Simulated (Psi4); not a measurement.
# Single-point calculation, with input and output: C₂F₄

C₂F₄, SMILES FC(F)=C(F)F, computed with HF/cc-pVTZ, RHF (Psi4 1.11).

The geometry comes from this level: PBE0-D4/def2-TZVP.

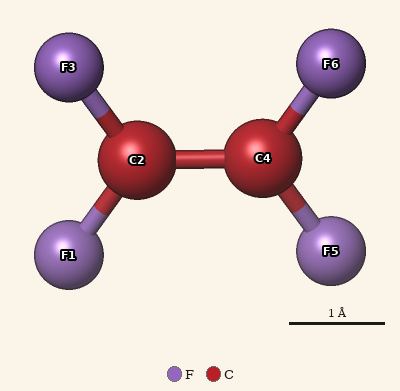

**Figure 1.** The structure (ball-and-stick view, seen at an oblique angle; atoms are numbered from 1 in the order of the input). Bond lengths as drawn: C–C 1.32 Å and C–F 1.31 Å.

### Key numbers

```csv
quantity,value
outcome,converged
total energy,−473.603657 hartree
basis functions,180
HOMO,−10.87 eV
LUMO,5.34 eV
dipole moment,0.00 D
hardware,"1 thread of Intel Xeon (Sapphire Rapids), 64 GiB of memory available, shared host"
wall time,2.8 s
peak memory,0.33 GiB
```

### The input (calc.py)
```python
import psi4

psi4.set_memory(1600000000)
psi4.set_num_threads(1)
psi4.core.set_output_file('output.dat', False)

m = psi4.geometry("""
0 1
F      1.169200    -1.134500    -0.708000
C      0.202500    -0.640200     0.025700
F     -0.337500    -1.520600     0.832300
C     -0.188400     0.618800    -0.041100
F      0.351500     1.499300    -0.847600
F     -1.155200     1.113100     0.692600
units angstrom
symmetry c1
""")

psi4.set_options({
    'basis': 'cc-pVTZ',
    'scf_type': 'df',
    'diis_max_vecs': 4,
})

e = psi4.energy('scf', molecule=m)
print(f'total energy {e:.8f} hartree = {e * 27.211386:.5f} eV')
```

Command:
```bash
python calc.py
```

### Log
```
=> Loading Basis Set <=

    Name: CC-PVTZ
    Role: ORBITAL
    Keyword: BASIS

         ---------------------------------------------------------
                                   SCF
                              RHF Reference
                        1 Threads,   1525 MiB Core
         ---------------------------------------------------------

  ==> Geometry <==

    Molecular point group: c1
    Full point group: C1

    Geometry (in Angstrom), charge = 0, multiplicity = 1:

       Center              X                  Y                   Z               Mass
    ------------   -----------------  -----------------  -----------------  -----------------
         F            1.162187999233    -1.123818999617    -0.700318999617    18.998403162730
         C            0.195487999233    -0.629518999617     0.033381000383    12.000000000000
         F           -0.344512000767    -1.509918999617     0.839981000383    18.998403162730
         C           -0.195412000767     0.629481000383    -0.033418999617    12.000000000000
         F            0.344487999233     1.509981000383    -0.839918999617    18.998403162730
         F           -1.162212000767     1.123781000383     0.700281000383    18.998403162730

  Running in c1 symmetry.

  Rotational constants: A =      0.18518  B =      0.10854  C =      0.06843 [cm^-1]
  Rotational constants: A =   5551.58657  B =   3253.94692  C =   2051.50183 [MHz]
  Nuclear repulsion =  245.555220689731556

  Charge       = 0
  Multiplicity = 1
  Electrons    = 48
  Nalpha       = 24
  Nbeta        = 24

  ==> Algorithm <==

  SCF Algorithm Type is DF.
  DIIS enabled.
  MOM disabled.
  Fractional occupation disabled.
  Guess Type is SAD.
  Energy threshold   = 1.00e-06
  Density threshold  = 1.00e-06
  Integral threshold = 1.00e-12

  ==> Primary Basis <==

  Basis Set: CC-PVTZ
    Blend: CC-PVTZ
    Number of shells: 60
    Number of basis functions: 180
    Number of Cartesian functions: 210
    Spherical Harmonics?: true
    Max angular momentum: 3

   => Loading Basis Set <=

    Name: (CC-PVTZ AUX)
    Role: JKFIT
    Keyword: DF_BASIS_SCF

  ==> Integral Setup <==

  DFHelper Memory: AOs need 0.117 GiB; user supplied 1.118 GiB.
  SCF_SUBTYPE=INCORE selected. In-core MEM_DF algorithm will be used.
  Using in-core AOs.

  ==> MemDFJK: Density-Fitted J/K Matrices <==

    J tasked:                   Yes
    K tasked:                   Yes
    wK tasked:                   No
    Memory [MiB]:              1144
    Algorithm:                 Core
    Schwarz Cutoff:           1E-12
    Mask sparsity (%):       4.9259
    Fitting Condition:        1E-10

   => Auxiliary Basis Set <=

  Basis Set: (CC-PVTZ AUX)
    Blend: CC-PVTZ-JKFIT
    Number of shells: 150
    Number of basis functions: 474
    Number of Cartesian functions: 576
    Spherical Harmonics?: true
    Max angular momentum: 4

  Minimum eigenvalue in the overlap matrix is 5.1873987643E-04.
  Reciprocal condition number of the overlap matrix is 9.9039237470E-05.
    Using symmetric orthogonalization.

  ==> Pre-Iterations <==

  SCF Guess: Superposition of Atomic Densities via on-the-fly atomic UHF (no occupation information).

   -------------------------
    Irrep   Nso     Nmo
   -------------------------
     A        180     180
   -------------------------
    Total     180     180
   -------------------------

  ==> Iterations <==

                           Total Energy        Delta E     RMS |[F,P]|

   @DF-RHF iter SAD:  -473.03764280477515   -4.73038e+02   0.00000e+00
   @DF-RHF iter   1:  -473.53008299373573   -4.92440e-01   2.53041e-03 ADIIS/DIIS
   @DF-RHF iter   2:  -473.58444470333410   -5.43617e-02   1.40963e-03 ADIIS/DIIS
   @DF-RHF iter   3:  -473.60245396469560   -1.80093e-02   2.54310e-04 ADIIS/DIIS
   @DF-RHF iter   4:  -473.60355349070210   -1.09953e-03   5.95068e-05 DIIS
   @DF-RHF iter   5:  -473.60364783409312   -9.43434e-05   1.57301e-05 DIIS
   @DF-RHF iter   6:  -473.60365604495348   -8.21086e-06   4.44476e-06 DIIS
   @DF-RHF iter   7:  -473.60365671202021   -6.67067e-07   1.34378e-06 DIIS
   @DF-RHF iter   8:  -473.60365674943989   -3.74197e-08   6.20981e-07 DIIS
  Energy and wave function converged.

  ==> Post-Iterations <==

    Orbital Energies [Eh]
    ---------------------

    Doubly Occupied:

       1A    -26.366351     2A    -26.366341     3A    -26.366324
       4A    -26.366310     5A    -11.441723     6A    -11.439946
       7A     -1.731973     8A     -1.716331     9A     -1.668512
      10A     -1.657763    11A     -1.100543    12A     -0.919104
      13A     -0.866660    14A     -0.844725    15A     -0.806481
      16A     -0.792012    17A     -0.764499    18A     -0.738941
      19A     -0.715896    20A     -0.709090    21A     -0.695730
      22A     -0.678931    23A     -0.673751    24A     -0.399354

    Virtual:

      25A      0.196257    26A      0.245577    27A      0.248706
      28A      0.272494    29A      0.388196    30A      0.404989
      31A      0.446605    32A      0.471303    33A      0.472733
      34A      0.479959    35A      0.564145    36A      0.656186
      37A      0.739345    38A      0.739388    39A      0.762017
      40A      0.785049    41A      0.800385    42A      0.829890
      43A      0.914683    44A      0.967769    45A      0.970319
      46A      0.977005    47A      0.993331    48A      1.038822
      49A      1.060206    50A      1.086417    51A      1.091992
      52A      1.117834    53A      1.222926    54A      1.226794
      55A      1.273307    56A      1.326130    57A      1.428268
      58A      1.447732    59A      1.734740    60A      1.750279
      61A      1.869789    62A      1.924440    63A      1.927021
      64A      2.083350    65A      2.128943    66A      2.133968
      67A      2.161965    68A      2.178720    69A      2.186173
      70A      2.214293    71A      2.261873    72A      2.303587
      73A      2.328369    74A      2.400279    75A      2.424719
      76A      2.561242    77A      2.569741    78A      2.572056
      79A      2.592827    80A      2.658325    81A      2.744460
      82A      2.805521    83A      2.834624    84A      2.881948
      85A      2.892055    86A      2.902602    87A      2.926157
      88A      2.931674    89A      3.025574    90A      3.072564
      91A      3.237307    92A      3.237735    93A      3.250252
      94A      3.328928    95A      3.418583    96A      3.423225
      97A      3.482833    98A      3.505414    99A      3.519267
     100A      3.649944   101A      3.672826   102A      3.682339
     103A      3.702219   104A      3.832440   105A      3.852990
     106A      3.867092   107A      3.947887   108A      4.109641
     109A      4.236296   110A      4.327338   111A      4.390870
     112A      4.665830   113A      4.684345   114A      4.842349
     115A      5.192549   116A      5.203596   117A      5.245564
     118A      5.328045   119A      5.345425   120A      5.363367
     121A      5.372588   122A      5.489054   123A      5.732898
     124A      6.429164   125A      6.637276   126A      6.709718
     127A      7.321412   128A      7.335298   129A      7.337044
     130A      7.339685   131A      7.339750   132A      7.341254
     133A      7.342488   134A      7.352688   135A      7.356120
     136A      7.366587   137A      7.368321   138A      7.402710
     139A      7.485466   140A      7.502901   141A      7.521232
     142A      7.523560   143A      7.592594   144A      7.655896
     145A      7.699635   146A      7.711460   147A      7.735899
     148A      7.751411   149A      7.804617   150A      7.906955
     151A      7.983173   152A      8.013448   153A      8.260078
     154A      8.575593   155A      8.773044   156A      8.839858
     157A      8.882276   158A      8.917042   159A      8.917546
     160A      8.933845   161A      8.948019   162A      8.986632
     163A      9.015786   164A      9.310776   165A      9.322411
     166A      9.352061   167A      9.398380   168A      9.440689
     169A      9.513440   170A      9.524595   171A      9.608647
     172A      9.633210   173A      9.680804   174A      9.772704
     175A     10.128544   176A     11.905208   177A     12.081482
     178A     12.516697   179A     12.628026   180A     13.736530

    Final Occupation by Irrep:
              A
    DOCC [    24 ]
    NA   [    24 ]
    NB   [    24 ]

  @DF-RHF Final Energy:  -473.60365674943989

   => Energetics <=

    Nuclear Repulsion Energy =            245.5552206897315557
    One-Electron Energy =               -1146.6631978792197515
    Two-Electron Energy =                 427.5043204400483319
    Total Energy =                       -473.6036567494398923

Computation Completed

Properties will be evaluated at   0.000000,   0.000000,   0.000000 [a0]

Properties computed using the SCF density matrix

 Multipole Moments:

 ------------------------------------------------------------------------------------
     Multipole            Electronic (a.u.)      Nuclear  (a.u.)        Total (a.u.)
 ------------------------------------------------------------------------------------

 L = 1.  Multiply by 2.5417464519 to convert [e a0] to [Debye]
 Dipole X            :          0.0001410            0.0000453            0.0001863
 Dipole Y            :         -0.0000754           -0.0000226           -0.0000981
 Dipole Z            :         -0.0001084           -0.0000226           -0.0001310
 Magnitude           :                                                    0.0002480

 ------------------------------------------------------------------------------------

	total time  =          2 seconds =       0.03 minutes
```

### Standard output
```
total energy -473.60365675 hartree = -12887.41191 eV
```

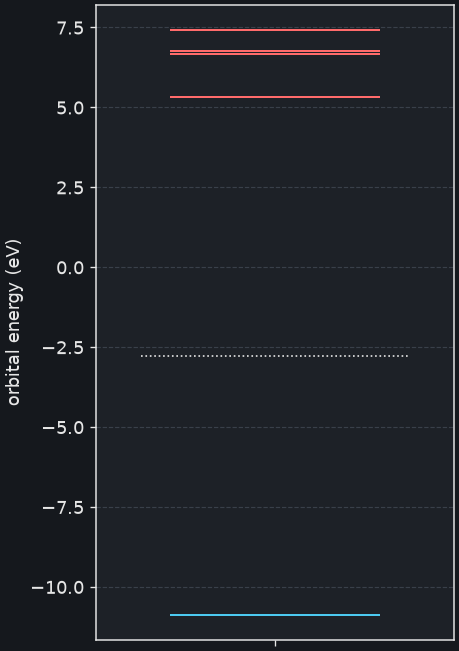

**Figure 2.** Orbital energies near the frontier; the dotted line parts filled from empty levels, and levels within 0.02 eV of each other stand side by side. Highest filled −10.87 eV, lowest empty 5.34 eV, 16.21 eV apart.
